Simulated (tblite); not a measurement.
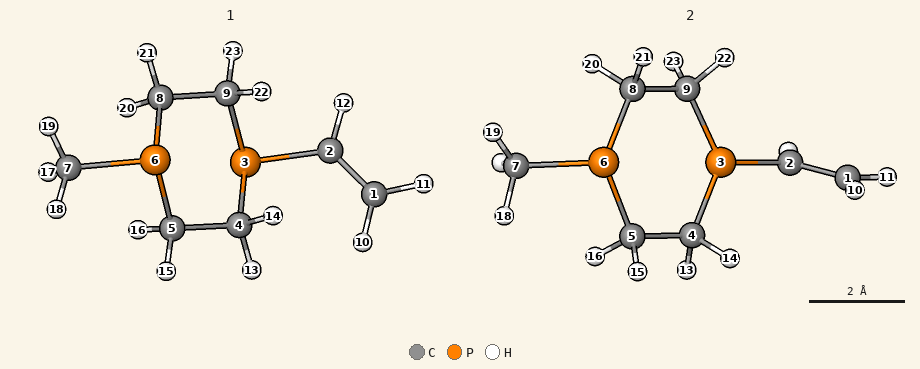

Two geometries of C7H14P2, drawn at one scale. One is the start of a relaxation, the other its converged end. Style: ball-and-stick. Shown at a tilt.

These are results of GFN2-xTB geometry optimisation, gas phase (tblite), not measurements. 

Question: Which of the two is the end point?

Answer: Structure 1 is the relaxed one. Over 142 geometry steps the energy falls by 394.8 kJ/mol. The atom that moves furthest after the best rigid fit is H10 (1.56 Å). By element the largest moves are H 1.56 Å, P 0.74 Å, C 0.54 Å. Near-neighbour distances that change, for instance: P3–P6 3.239 → 3.518 Å, P3–C9 1.781 → 1.865 Å, P3–C4 1.783 → 1.862 Å, P6–C8 1.799 → 1.862 Å. Bond angles that change, for instance: C4–P3–C9 121.4° → 97.7°, C5–P6–C8 119.9° → 97.0°, C2–P3–C9 119.3° → 96.6°. Groups turn about C8–C9 by about 70°, C4–C5 by about 55°, C5–P6 by about 30°.
